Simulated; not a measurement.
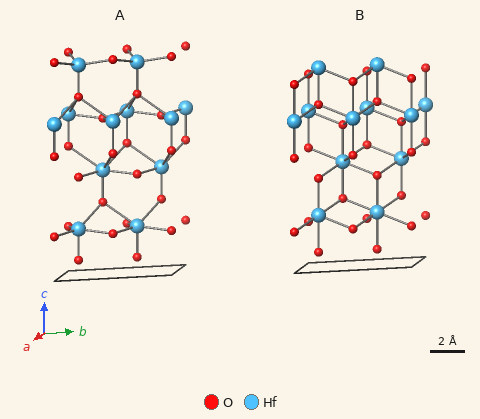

Two geometries of a slab of composition HfO2 (cut from the Fm-3m phase), drawn at one scale. One is the start of a relaxation, the other its converged end. Style: ball-and-stick. Shown: the 1 × 2 repeat of the cell, outlined in the plane, without the vacuum, slightly off an axis.

Theory: DFT PBE, scalar-relativistic, plane waves, PAW. Settings: plane-wave cutoff 420 eV; k-point mesh 9 × 9 × 1; occupations gaussian; smearing width 0.05 eV; no spin polarisation; dipole correction; atoms relaxed in a fixed cell; force threshold 0.02 eV/Å; at most 60 steps.

Which geometry has the lower energy?

Structure A is the relaxed one. The slab is the (1 1 1) face of HfO2. After 13 geometry steps the energy has fallen by 2.609 eV per cell of the calculation. The largest force component goes from 3.8 to 0.0072 eV/Å. The largest move relative to the structure's centre is that of an O atom, 1.31 Å along the normal (+c). Largest moves by element: O 1.31 Å, Hf 0.83 Å. The lattice vectors keep their values. Among the contacts that change: Hf–O 2.207 → 3.698 Å, Hf–O 2.207 → 3.098 Å, Hf–O 2.207 → 1.859 Å, Hf–O 2.207 → 2.492 Å. Near contacts open, among them: Hf–O (2.21 → 3.10 Å), Hf–O (2.21 → 3.70 Å). Bond angles that change, for instance: O–Hf–O 70.5° → 101.2°, Hf–O–Hf 109.5° → 92.7°, Hf–O–Hf 109.5° → 123.4°. The run may lie on a higher electronic state than the lowest, so the end point isn't shown to be the ground-state structure.

Cost: a run of the PBE relaxation behind this (12 atoms in its input) took 6.8 min on 2 threads of Arm Neoverse V1, with a peak memory of 0.76 GiB. Launch command: `dft run input.yaml --threads 2 --pin off --max-ram 5632MiB --backend cpu --events-out ev --progress --plain --runs-dir out`. The host was shared, and the program was a development build.
